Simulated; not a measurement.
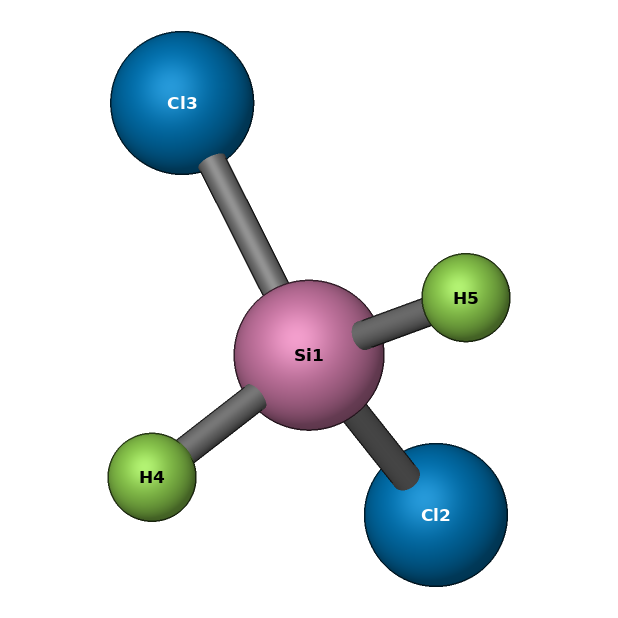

The questions are on Mulliken charges. The geometry was computed by an optimisation with PBE0-D4/def2-TZVP. Properties computed with RKS PBE0-D4/def2-TZVP.

Give the Mulliken charges atom by atom.

| atom | value (e) |
| --- | --- |
| Si1 | 0.44 |
| Cl2 | −0.22 |
| Cl3 | −0.22 |
| H4 | 0.00 |
| H5 | 0.00 |

Mulliken values depend strongly on the basis set and can even reverse the polarity of a bond.

Timing: the PBE0-D4/def2-TZVP vibrational analysis behind this (5 atoms in its input) took 14 s on 4 threads of Arm Neoverse V1. The host was shared, and the program was a development build.
